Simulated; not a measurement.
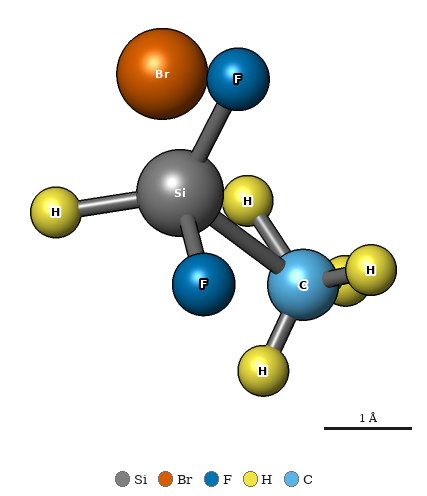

**Figure 1.** The starting structure (ball-and-stick view, seen at a tilt). Bond lengths as drawn: C–H 1.10 to 1.28 Å, C–Si 2.08 Å, F–Si 1.61 to 1.64 Å and H–Si 1.47 Å.

**Molecular dynamics, with input and output: CH$_{5}$BrF$_{2}$Si (part 1 of 3)**

CH$_{5}$BrF$_{2}$Si, computed with RKS r2SCAN-D4/def2-SVP.

It belongs to a series of runs on one base structure; here: dynamics from the highest image of the converged band.

Input file:
```yaml
crystal:
  periodic: [false, false, false]
  atoms:
    - { symbol: Si, position_ang: [-0.881852, 0.126348, -0.475151] }
    - { symbol: Br, position_ang: [-0.441736, -2.453501, -0.169379] }
    - { symbol: F, position_ang: [-0.613275, -0.096916, -2.045839] }
    - { symbol: F, position_ang: [-0.942189, 1.760735, -0.455969] }
    - { symbol: H, position_ang: [-2.123702, -0.180918, 0.24159] }
    - { symbol: H, position_ang: [0.413773, -0.859522, 0.301008] }
    - { symbol: C, position_ang: [0.926126, 0.286332, 0.542831] }
    - { symbol: H, position_ang: [1.718757, -0.377026, 0.935258] }
    - { symbol: H, position_ang: [0.562923, 0.900417, 1.37757] }
    - { symbol: H, position_ang: [1.381176, 0.894152, -0.251919] }
basis:
  gaussian: { orbitals: def2-SVP }
hamiltonian:
  xc: r2scan
  dispersion: d4
md:
  timestep: 0.5
  n_steps: 200
  ensemble: nve
  temperature: 300.0
  initial_velocities: maxwell_boltzmann
  seed: 3863
```

Launch command:
```bash
dft run input.yaml --threads 4 --pin off --max-ram 5120MiB --backend cpu --events-out ev --progress --plain --runs-dir out
```

What the program printed:
```
Engine: dft, aarch64-unknown-linux-gnu
Functional definition: r2SCAN
  parameter k0 = 0.174
  parameter k1 = 0.065
  parameter a1 = 4.9479
  exchange = r2scan_x(k0 = k0, k1 = k1, a1 = a1)
  correlation = r2scan_c
1285 factors; their error is unknown
mean field evaluation 1: about -84452.5777 eV, gradient 5.6e1 eV
mean field evaluation 2: about -84445.9547 eV, gradient 8.1e1 eV
mean field evaluation 4: about -84458.5115 eV, gradient 3.1e0 eV
mean field evaluation 8: about -84458.4212 eV, gradient 1.8e-1 eV
mean field evaluation 16: about -84458.4213 eV, gradient 1.9e-5 eV
mean field -84458.42126323 eV, -3103.7897334496 hartree, gradient 1.9e-5 eV, S^2 0.000000; 0 other end points of the search recorded, 0 dependent functions left out
the calculation of the forces begins
reference -84458.42127159 eV, -3103.7897337569 hartree; 39, 39 occupied and 78, 78 virtual orbitals, 1285 factors
md step     0: t =     0.00 fs  T =   300.0 K  F+E_penalty+E_count = -84458.47513397 eV  E_kin = 0.310224 eV  conserved = -84458.16490998 eV  (28 SCF iters)
these checks for a lower state are left out or cut short: starts, cluster_reference, orbital_swaps, neighbouring_geometries, increment
1285 factors; their error is unknown
mean field -84458.41813278 eV, -3103.7896184076 hartree, gradient 2.5e-5 eV, S^2 0.000000; 0 other end points of the search recorded, 0 dependent functions left out
the calculation of the forces begins
reference -84458.41814113 eV, -3103.7896187147 hartree; 39, 39 occupied and 78, 78 virtual orbitals, 1285 factors
md step     1: t =     0.50 fs  T =   297.0 K  F+E_penalty+E_count = -84458.47203513 eV  E_kin = 0.307167 eV  conserved = -84458.16486849 eV  (30 SCF iters)
[... from here on the SCF iterations and repeated set-up lines of each step are left out, up to the last step ...]
md step     2: t =     1.00 fs  T =   288.7 K  F+E_penalty+E_count = -84458.46333066 eV  E_kin = 0.298553 eV  conserved = -84458.16477722 eV  (30 SCF iters)
md step     3: t =     1.50 fs  T =   276.3 K  F+E_penalty+E_count = -84458.45041499 eV  E_kin = 0.285756 eV  conserved = -84458.16465860 eV  (30 SCF iters)
md step     4: t =     2.00 fs  T =   261.7 K  F+E_penalty+E_count = -84458.43511176 eV  E_kin = 0.270569 eV  conserved = -84458.16454308 eV  (30 SCF iters)
md step     5: t =     2.50 fs  T =   246.4 K  F+E_penalty+E_count = -84458.41920430 eV  E_kin = 0.254747 eV  conserved = -84458.16445759 eV  (30 SCF iters)
md step     6: t =     3.00 fs  T =   231.7 K  F+E_penalty+E_count = -84458.40401795 eV  E_kin = 0.239601 eV  conserved = -84458.16441674 eV  (30 SCF iters)
md step     7: t =     3.50 fs  T =   218.3 K  F+E_penalty+E_count = -84458.39019317 eV  E_kin = 0.225776 eV  conserved = -84458.16441709 eV  (30 SCF iters)
md step     8: t =     4.00 fs  T =   206.2 K  F+E_penalty+E_count = -84458.37772036 eV  E_kin = 0.213277 eV  conserved = -84458.16444318 eV  (30 SCF iters)
md step     9: t =     4.50 fs  T =   195.1 K  F+E_penalty+E_count = -84458.36618544 eV  E_kin = 0.201712 eV  conserved = -84458.16447366 eV  (30 SCF iters)
md step    10: t =     5.00 fs  T =   184.3 K  F+E_penalty+E_count = -84458.35511243 eV  E_kin = 0.190626 eV  conserved = -84458.16448677 eV  (30 SCF iters)
md step    11: t =     5.50 fs  T =   173.9 K  F+E_penalty+E_count = -84458.34428250 eV  E_kin = 0.179810 eV  conserved = -84458.16447236 eV  (30 SCF iters)
md step    12: t =     6.00 fs  T =   163.9 K  F+E_penalty+E_count = -84458.33391286 eV  E_kin = 0.169484 eV  conserved = -84458.16442917 eV  (30 SCF iters)
md step    13: t =     6.50 fs  T =   155.0 K  F+E_penalty+E_count = -84458.32467347 eV  E_kin = 0.160306 eV  conserved = -84458.16436703 eV  (30 SCF iters)
md step    14: t =     7.00 fs  T =   148.2 K  F+E_penalty+E_count = -84458.31753687 eV  E_kin = 0.153235 eV  conserved = -84458.16430201 eV  (30 SCF iters)
md step    15: t =     7.50 fs  T =   144.3 K  F+E_penalty+E_count = -84458.31351631 eV  E_kin = 0.149262 eV  conserved = -84458.16425406 eV  (30 SCF iters)
md step    16: t =     8.00 fs  T =   144.2 K  F+E_penalty+E_count = -84458.31335801 eV  E_kin = 0.149118 eV  conserved = -84458.16423965 eV  (30 SCF iters)
md step    17: t =     8.50 fs  T =   148.0 K  F+E_penalty+E_count = -84458.31728457 eV  E_kin = 0.153018 eV  conserved = -84458.16426671 eV  (30 SCF iters)
md step    18: t =     9.00 fs  T =   155.3 K  F+E_penalty+E_count = -84458.32487336 eV  E_kin = 0.160542 eV  conserved = -84458.16433153 eV  (29 SCF iters)
md step    19: t =     9.50 fs  T =   165.1 K  F+E_penalty+E_count = -84458.33512098 eV  E_kin = 0.170703 eV  conserved = -84458.16441813 eV  (30 SCF iters)
md step    20: t =    10.00 fs  T =   176.2 K  F+E_penalty+E_count = -84458.34669212 eV  E_kin = 0.182188 eV  conserved = -84458.16450373 eV  (30 SCF iters)
md step    21: t =    10.50 fs  T =   187.3 K  F+E_penalty+E_count = -84458.35828058 eV  E_kin = 0.193716 eV  conserved = -84458.16456460 eV  (30 SCF iters)
md step    22: t =    11.00 fs  T =   197.7 K  F+E_penalty+E_count = -84458.36897570 eV  E_kin = 0.204392 eV  conserved = -84458.16458419 eV  (30 SCF iters)
md step    23: t =    11.50 fs  T =   206.9 K  F+E_penalty+E_count = -84458.37851364 eV  E_kin = 0.213954 eV  conserved = -84458.16456000 eV  (30 SCF iters)
md step    24: t =    12.00 fs  T =   215.5 K  F+E_penalty+E_count = -84458.38732032 eV  E_kin = 0.222817 eV  conserved = -84458.16450361 eV  (30 SCF iters)
md step    25: t =    12.50 fs  T =   224.2 K  F+E_penalty+E_count = -84458.39632486 eV  E_kin = 0.231886 eV  conserved = -84458.16443854 eV  (30 SCF iters)
md step    26: t =    13.00 fs  T =   234.2 K  F+E_penalty+E_count = -84458.40659225 eV  E_kin = 0.242200 eV  conserved = -84458.16439178 eV  (30 SCF iters)
md step    27: t =    13.50 fs  T =   246.1 K  F+E_penalty+E_count = -84458.41890309 eV  E_kin = 0.254519 eV  conserved = -84458.16438386 eV  (30 SCF iters)
md step    28: t =    14.00 fs  T =   260.1 K  F+E_penalty+E_count = -84458.43343563 eV  E_kin = 0.269014 eV  conserved = -84458.16442126 eV  (30 SCF iters)
md step    29: t =    14.50 fs  T =   275.8 K  F+E_penalty+E_count = -84458.44966990 eV  E_kin = 0.285176 eV  conserved = -84458.16449372 eV  (30 SCF iters)
md step    30: t =    15.00 fs  T =   292.0 K  F+E_penalty+E_count = -84458.46654722 eV  E_kin = 0.301968 eV  conserved = -84458.16457951 eV  (30 SCF iters)
md step    31: t =    15.50 fs  T =   307.7 K  F+E_penalty+E_count = -84458.48281356 eV  E_kin = 0.318160 eV  conserved = -84458.16465332 eV  (30 SCF iters)
md step    32: t =    16.00 fs  T =   321.8 K  F+E_penalty+E_count = -84458.49742057 eV  E_kin = 0.332726 eV  conserved = -84458.16469442 eV  (30 SCF iters)
md step    33: t =    16.50 fs  T =   333.8 K  F+E_penalty+E_count = -84458.50985533 eV  E_kin = 0.345164 eV  conserved = -84458.16469107 eV  (30 SCF iters)
md step    34: t =    17.00 fs  T =   344.0 K  F+E_penalty+E_count = -84458.52031701 eV  E_kin = 0.355673 eV  conserved = -84458.16464394 eV  (30 SCF iters)
md step    35: t =    17.50 fs  T =   353.1 K  F+E_penalty+E_count = -84458.52970178 eV  E_kin = 0.365137 eV  conserved = -84458.16456490 eV  (30 SCF iters)
md step    36: t =    18.00 fs  T =   362.6 K  F+E_penalty+E_count = -84458.53940627 eV  E_kin = 0.374932 eV  conserved = -84458.16447451 eV  (30 SCF iters)
md step    37: t =    18.50 fs  T =   373.9 K  F+E_penalty+E_count = -84458.55098933 eV  E_kin = 0.386591 eV  conserved = -84458.16439806 eV  (30 SCF iters)
md step    38: t =    19.00 fs  T =   388.2 K  F+E_penalty+E_count = -84458.56576067 eV  E_kin = 0.401400 eV  conserved = -84458.16436032 eV  (29 SCF iters)
md step    39: t =    19.50 fs  T =   406.2 K  F+E_penalty+E_count = -84458.58438990 eV  E_kin = 0.420011 eV  conserved = -84458.16437911 eV  (30 SCF iters)
md step    40: t =    20.00 fs  T =   427.6 K  F+E_penalty+E_count = -84458.60664173 eV  E_kin = 0.442185 eV  conserved = -84458.16445702 eV  (30 SCF iters)
md step    41: t =    20.50 fs  T =   451.4 K  F+E_penalty+E_count = -84458.63133853 eV  E_kin = 0.466758 eV  conserved = -84458.16458018 eV  (30 SCF iters)
md step    42: t =    21.00 fs  T =   475.7 K  F+E_penalty+E_count = -84458.65658818 eV  E_kin = 0.491868 eV  conserved = -84458.16472027 eV  (30 SCF iters)
md step    43: t =    21.50 fs  T =   498.4 K  F+E_penalty+E_count = -84458.68023918 eV  E_kin = 0.515397 eV  conserved = -84458.16484267 eV  (29 SCF iters)
md step    44: t =    22.00 fs  T =   517.9 K  F+E_penalty+E_count = -84458.70042958 eV  E_kin = 0.535513 eV  conserved = -84458.16491653 eV  (30 SCF iters)
md step    45: t =    22.50 fs  T =   533.0 K  F+E_penalty+E_count = -84458.71604899 eV  E_kin = 0.551120 eV  conserved = -84458.16492916 eV  (30 SCF iters)
md step    46: t =    23.00 fs  T =   543.5 K  F+E_penalty+E_count = -84458.72693503 eV  E_kin = 0.562046 eV  conserved = -84458.16488926 eV  (30 SCF iters)
md step    47: t =    23.50 fs  T =   550.2 K  F+E_penalty+E_count = -84458.73374313 eV  E_kin = 0.568921 eV  conserved = -84458.16482183 eV  (29 SCF iters)
md step    48: t =    24.00 fs  T =   553.9 K  F+E_penalty+E_count = -84458.73756376 eV  E_kin = 0.572809 eV  conserved = -84458.16475506 eV  (30 SCF iters)
md step    49: t =    24.50 fs  T =   555.8 K  F+E_penalty+E_count = -84458.73947550 eV  E_kin = 0.574765 eV  conserved = -84458.16471039 eV  (29 SCF iters)
md step    50: t =    25.00 fs  T =   556.6 K  F+E_penalty+E_count = -84458.74022204 eV  E_kin = 0.575530 eV  conserved = -84458.16469201 eV  (30 SCF iters)
md step    51: t =    25.50 fs  T =   556.5 K  F+E_penalty+E_count = -84458.74013624 eV  E_kin = 0.575446 eV  conserved = -84458.16469007 eV  (30 SCF iters)
md step    52: t =    26.00 fs  T =   555.7 K  F+E_penalty+E_count = -84458.73928731 eV  E_kin = 0.574600 eV  conserved = -84458.16468751 eV  (30 SCF iters)
md step    53: t =    26.50 fs  T =   554.2 K  F+E_penalty+E_count = -84458.73774331 eV  E_kin = 0.573075 eV  conserved = -84458.16466821 eV  (29 SCF iters)
md step    54: t =    27.00 fs  T =   552.4 K  F+E_penalty+E_count = -84458.73581823 eV  E_kin = 0.571194 eV  conserved = -84458.16462423 eV  (30 SCF iters)
md step    55: t =    27.50 fs  T =   550.9 K  F+E_penalty+E_count = -84458.73420403 eV  E_kin = 0.569647 eV  conserved = -84458.16455665 eV  (30 SCF iters)
md step    56: t =    28.00 fs  T =   550.7 K  F+E_penalty+E_count = -84458.73395394 eV  E_kin = 0.569478 eV  conserved = -84458.16447600 eV  (30 SCF iters)
md step    57: t =    28.50 fs  T =   553.1 K  F+E_penalty+E_count = -84458.73632252 eV  E_kin = 0.571924 eV  conserved = -84458.16439849 eV  (30 SCF iters)
md step    58: t =    29.00 fs  T =   559.1 K  F+E_penalty+E_count = -84458.74251156 eV  E_kin = 0.578170 eV  conserved = -84458.16434201 eV  (29 SCF iters)
md step    59: t =    29.50 fs  T =   569.7 K  F+E_penalty+E_count = -84458.75338947 eV  E_kin = 0.589069 eV  conserved = -84458.16432032 eV  (30 SCF iters)
md step    60: t =    30.00 fs  T =   585.0 K  F+E_penalty+E_count = -84458.76927112 eV  E_kin = 0.604933 eV  conserved = -84458.16433859 eV  (30 SCF iters)
md step    61: t =    30.50 fs  T =   604.8 K  F+E_penalty+E_count = -84458.78983798 eV  E_kin = 0.625447 eV  conserved = -84458.16439048 eV  (30 SCF iters)
md step    62: t =    31.00 fs  T =   628.4 K  F+E_penalty+E_count = -84458.81424808 eV  E_kin = 0.649792 eV  conserved = -84458.16445624 eV  (30 SCF iters)
md step    63: t =    31.50 fs  T =   654.6 K  F+E_penalty+E_count = -84458.84143437 eV  E_kin = 0.676922 eV  conserved = -84458.16451210 eV  (30 SCF iters)
md step    64: t =    32.00 fs  T =   682.7 K  F+E_penalty+E_count = -84458.87048550 eV  E_kin = 0.705950 eV  conserved = -84458.16453526 eV  (30 SCF iters)
md step    65: t =    32.50 fs  T =   712.2 K  F+E_penalty+E_count = -84458.90099372 eV  E_kin = 0.736476 eV  conserved = -84458.16451743 eV  (30 SCF iters)
md step    66: t =    33.00 fs  T =   743.4 K  F+E_penalty+E_count = -84458.93319045 eV  E_kin = 0.768720 eV  conserved = -84458.16447089 eV  (30 SCF iters)
md step    67: t =    33.50 fs  T =   776.9 K  F+E_penalty+E_count = -84458.96778444 eV  E_kin = 0.803364 eV  conserved = -84458.16442053 eV  (30 SCF iters)
md step    68: t =    34.00 fs  T =   813.4 K  F+E_penalty+E_count = -84459.00555426 eV  E_kin = 0.841147 eV  conserved = -84458.16440685 eV  (30 SCF iters)
md step    69: t =    34.50 fs  T =   853.2 K  F+E_penalty+E_count = -84459.04676468 eV  E_kin = 0.882305 eV  conserved = -84458.16445965 eV  (30 SCF iters)
md step    70: t =    35.00 fs  T =   895.6 K  F+E_penalty+E_count = -84459.09069519 eV  E_kin = 0.926104 eV  conserved = -84458.16459141 eV  (30 SCF iters, 3 dispersion substeps)
md step    71: t =    35.50 fs  T =   938.7 K  F+E_penalty+E_count = -84459.13547447 eV  E_kin = 0.970695 eV  conserved = -84458.16477977 eV  (30 SCF iters, 3 dispersion substeps)
md step    72: t =    36.00 fs  T =   980.0 K  F+E_penalty+E_count = -84459.17839335 eV  E_kin = 1.013415 eV  conserved = -84458.16497872 eV  (30 SCF iters, 3 dispersion substeps)
md step    73: t =    36.50 fs  T =  1016.8 K  F+E_penalty+E_count = -84459.21659077 eV  E_kin = 1.051454 eV  conserved = -84458.16513692 eV  (30 SCF iters, 3 dispersion substeps)
md step    74: t =    37.00 fs  T =  1046.9 K  F+E_penalty+E_count = -84459.24783718 eV  E_kin = 1.082623 eV  conserved = -84458.16521400 eV  (30 SCF iters, 3 dispersion substeps)
md step    75: t =    37.50 fs  T =  1069.5 K  F+E_penalty+E_count = -84459.27114719 eV  E_kin = 1.105953 eV  conserved = -84458.16519376 eV  (29 SCF iters, 3 dispersion substeps)
md step    76: t =    38.00 fs  T =  1085.0 K  F+E_penalty+E_count = -84459.28702276 eV  E_kin = 1.121933 eV  conserved = -84458.16508940 eV  (29 SCF iters, 3 dispersion substeps)
md step    77: t =    38.50 fs  T =  1095.0 K  F+E_penalty+E_count = -84459.29728087 eV  E_kin = 1.132353 eV  conserved = -84458.16492743 eV  (30 SCF iters, 3 dispersion substeps)
md step    78: t =    39.00 fs  T =  1102.3 K  F+E_penalty+E_count = -84459.30462215 eV  E_kin = 1.139876 eV  conserved = -84458.16474571 eV  (29 SCF iters, 3 dispersion substeps)
md step    79: t =    39.50 fs  T =  1109.6 K  F+E_penalty+E_count = -84459.31200718 eV  E_kin = 1.147415 eV  conserved = -84458.16459178 eV  (29 SCF iters, 3 dispersion substeps)
md step    80: t =    40.00 fs  T =  1119.3 K  F+E_penalty+E_count = -84459.32197573 eV  E_kin = 1.157493 eV  conserved = -84458.16448296 eV  (30 SCF iters, 3 dispersion substeps)
md step    81: t =    40.50 fs  T =  1133.1 K  F+E_penalty+E_count = -84459.33622091 eV  E_kin = 1.171764 eV  conserved = -84458.16445671 eV  (30 SCF iters, 3 dispersion substeps)
md step    82: t =    41.00 fs  T =  1151.4 K  F+E_penalty+E_count = -84459.35515707 eV  E_kin = 1.190650 eV  conserved = -84458.16450736 eV  (30 SCF iters, 3 dispersion substeps)
md step    83: t =    41.50 fs  T =  1173.3 K  F+E_penalty+E_count = -84459.37791655 eV  E_kin = 1.213298 eV  conserved = -84458.16461905 eV  (30 SCF iters, 3 dispersion substeps)
md step    84: t =    42.00 fs  T =  1197.1 K  F+E_penalty+E_count = -84459.40265048 eV  E_kin = 1.237897 eV  conserved = -84458.16475348 eV  (30 SCF iters, 3 dispersion substeps)
md step    85: t =    42.50 fs  T =  1220.6 K  F+E_penalty+E_count = -84459.42708315 eV  E_kin = 1.262207 eV  conserved = -84458.16487592 eV  (30 SCF iters, 3 dispersion substeps)
md step    86: t =    43.00 fs  T =  1241.9 K  F+E_penalty+E_count = -84459.44914482 eV  E_kin = 1.284209 eV  conserved = -84458.16493535 eV  (30 SCF iters, 3 dispersion substeps)
md step    87: t =    43.50 fs  T =  1259.8 K  F+E_penalty+E_count = -84459.46761537 eV  E_kin = 1.302693 eV  conserved = -84458.16492263 eV  (30 SCF iters, 3 dispersion substeps)
md step    88: t =    44.00 fs  T =  1274.2 K  F+E_penalty+E_count = -84459.48242391 eV  E_kin = 1.317587 eV  conserved = -84458.16483647 eV  (30 SCF iters, 3 dispersion substeps)
md step    89: t =    44.50 fs  T =  1286.0 K  F+E_penalty+E_count = -84459.49455689 eV  E_kin = 1.329842 eV  conserved = -84458.16471514 eV  (30 SCF iters, 3 dispersion substeps)
md step    90: t =    45.00 fs  T =  1296.8 K  F+E_penalty+E_count = -84459.50554844 eV  E_kin = 1.340946 eV  conserved = -84458.16460292 eV  (30 SCF iters, 3 dispersion substeps)
md step    91: t =    45.50 fs  T =  1307.7 K  F+E_penalty+E_count = -84459.51678626 eV  E_kin = 1.352244 eV  conserved = -84458.16454219 eV  (30 SCF iters, 3 dispersion substeps)
md step    92: t =    46.00 fs  T =  1319.4 K  F+E_penalty+E_count = -84459.52889305 eV  E_kin = 1.364341 eV  conserved = -84458.16455201 eV  (30 SCF iters, 3 dispersion substeps)
md step    93: t =    46.50 fs  T =  1331.5 K  F+E_penalty+E_count = -84459.54147114 eV  E_kin = 1.376849 eV  conserved = -84458.16462181 eV  (30 SCF iters, 3 dispersion substeps)
md step    94: t =    47.00 fs  T =  1342.8 K  F+E_penalty+E_count = -84459.55327153 eV  E_kin = 1.388547 eV  conserved = -84458.16472456 eV  (30 SCF iters, 3 dispersion substeps)
md step    95: t =    47.50 fs  T =  1351.7 K  F+E_penalty+E_count = -84459.56263389 eV  E_kin = 1.397807 eV  conserved = -84458.16482730 eV  (30 SCF iters, 3 dispersion substeps)
md step    96: t =    48.00 fs  T =  1356.9 K  F+E_penalty+E_count = -84459.56800461 eV  E_kin = 1.403103 eV  conserved = -84458.16490164 eV  (31 SCF iters, 3 dispersion substeps)
md step    97: t =    48.50 fs  T =  1357.2 K  F+E_penalty+E_count = -84459.56836810 eV  E_kin = 1.403438 eV  conserved = -84458.16493012 eV  (30 SCF iters, 3 dispersion substeps)
md step    98: t =    49.00 fs  T =  1352.5 K  F+E_penalty+E_count = -84459.56349849 eV  E_kin = 1.398589 eV  conserved = -84458.16490910 eV  (28 SCF iters, 3 dispersion substeps)
md step    99: t =    49.50 fs  T =  1343.4 K  F+E_penalty+E_count = -84459.55399790 eV  E_kin = 1.389152 eV  conserved = -84458.16484612 eV  (30 SCF iters, 3 dispersion substeps)
md step   100: t =    50.00 fs  T =  1331.0 K  F+E_penalty+E_count = -84459.54114392 eV  E_kin = 1.376385 eV  conserved = -84458.16475858 eV  (30 SCF iters, 3 dispersion substeps)
md step   101: t =    50.50 fs  T =  1317.0 K  F+E_penalty+E_count = -84459.52659246 eV  E_kin = 1.361924 eV  conserved = -84458.16466826 eV  (30 SCF iters, 3 dispersion substeps)
md step   102: t =    51.00 fs  T =  1303.0 K  F+E_penalty+E_count = -84459.51202135 eV  E_kin = 1.347427 eV  conserved = -84458.16459461 eV  (30 SCF iters, 3 dispersion substeps)
md step   103: t =    51.50 fs  T =  1290.3 K  F+E_penalty+E_count = -84459.49881885 eV  E_kin = 1.334270 eV  conserved = -84458.16454858 eV  (30 SCF iters, 3 dispersion substeps)
md step   104: t =    52.00 fs  T =  1279.8 K  F+E_penalty+E_count = -84459.48791069 eV  E_kin = 1.323381 eV  conserved = -84458.16453000 eV  (30 SCF iters, 3 dispersion substeps)
md step   105: t =    52.50 fs  T =  1271.9 K  F+E_penalty+E_count = -84459.47976672 eV  E_kin = 1.315240 eV  conserved = -84458.16452652 eV  (30 SCF iters, 3 dispersion substeps)
md step   106: t =    53.00 fs  T =  1266.9 K  F+E_penalty+E_count = -84459.47457907 eV  E_kin = 1.310058 eV  conserved = -84458.16452127 eV  (29 SCF iters, 3 dispersion substeps)
md step   107: t =    53.50 fs  T =  1264.9 K  F+E_penalty+E_count = -84459.47252855 eV  E_kin = 1.308030 eV  conserved = -84458.16449863 eV  (30 SCF iters, 3 dispersion substeps)
```

Cost: the r2SCAN-D4/def2-SVP dynamics run behind this (10 atoms in its input) took 13 min of wall time on 4 threads of Arm Neoverse N1, with a peak memory of 0.23 GiB. The host was shared, so the time is rough. The program was a development build.
